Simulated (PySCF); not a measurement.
Run report: ZnSb, single-point calculation

System: ZnSb, multiplicity 4.
Method: UHF/lanl2dz, mp2 (PySCF 2.14.0).

Some settings of this run were made unusual or wrong on purpose.

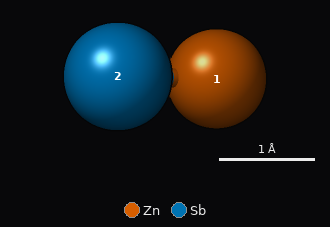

Fig. 1: The structure as given in the input (ball-and-stick view, seen at a tilt; atoms are numbered from 1 in the order of the input). Sticks mark near contacts. Bond lengths as drawn: Sb–Zn 1.22 Å.

**Input**
```python
from pyscf import gto, scf, mp

mol = gto.M(
    atom='Zn 0 0 0; Sb 0 0 2.3',
    basis='lanl2dz',
    ecp={'Zn': 'lanl2dz', 'Sb': 'lanl2dz'},
    charge=0,
    spin=3,
    unit='bohr',
    verbose=3,
)
mf = scf.UHF(mol)
mf.kernel()
mp.MP2(mf).kernel()
mf.dip_moment()
print('orbital energies (hartree):', [e[max(0, n-3):n+3].round(4) for e, n in zip(mf.mo_energy, mol.nelec)])
```

Hardware: 1 CPU thread, shared host.

Launch command:
```bash
python input.py
```

**Log**
```
WARN: HOMO 0.233745508200175 >= LUMO 0.168153339349149

WARN: HOMO -2.04559579447232 >= LUMO -2.16688532219166

WARN: HOMO -0.0307973759962077 >= LUMO -0.30267019729212

converged SCF energy = -67.0199531442548  <S^2> = 3.7526178  2S+1 = 4.0013087
E(UMP2) = -67.2013395130867  E_corr = -0.181386368831876
E(SCS-UMP2) = -67.1850535216707  E_corr = -0.165100377415914
Dipole moment(X, Y, Z, Debye): -0.00000, -0.00000,  2.38716
orbital energies (hartree): [array([-0.4309, -0.3918, -0.1638,  0.0689,  0.0689,  0.098 ]), array([-1.0974, -0.669 , -0.3017, -0.0695, -0.0695,  0.0983])]
```

**What the run reported**

- outcome: converged
- SCF energy: −67.019953 hartree
- ⟨S²⟩: 3.753
- dipole moment: 2.39 D
- wall time: 1.1 s

Some settings of this run were drawn to be unusual or wrong. It converged; results that depend on the unusual settings are not reference values.
